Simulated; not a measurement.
# N on Rh(111): the work function

The potential energy of an electron, averaged over planes parallel to the surface, for a clean slab of Rh(111) and one with N on its upper face (PBE). Zero is each slab's Fermi level.

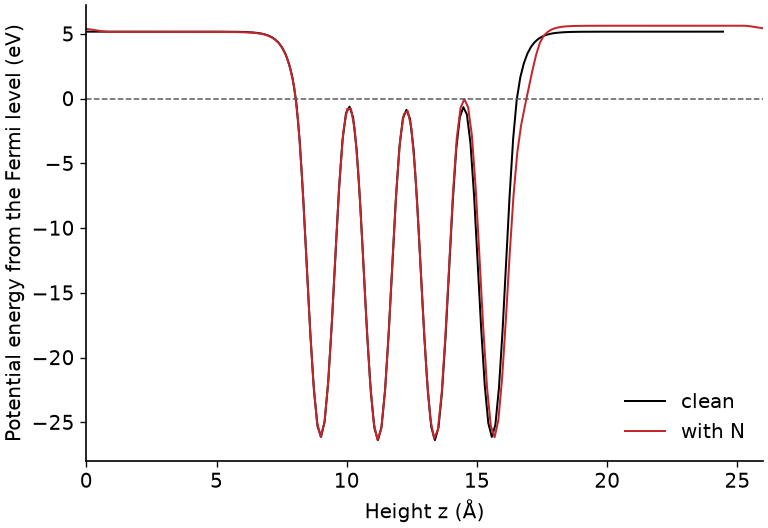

There is one N atom to 25.0 Å² of surface. N raises the work function of the covered face from 5.17 to 5.63 eV; the bare lower face of the same slab stays at 5.15 eV. A rise means that the layer carries a dipole with its negative end outwards, of 0.06 e Å for each adsorbate. The slopes at the cell's edges are the counter-step of the dipole correction.

Values given without a source come from calculations.

Run times and hardware (PBE, cutoff 420 eV), all on 4 threads of AMD EPYC 9R45 (Zen 5), shared host:

| run | formula | atoms | k-mesh | wall time |
| --- | --- | --- | --- | --- |
| relaxation of atoms | Rh | 4 | 12×12×1 | 3.2 s |
| relaxation of atoms and DOS | Rh16N | 17 | 6×6×1 | 39 s |
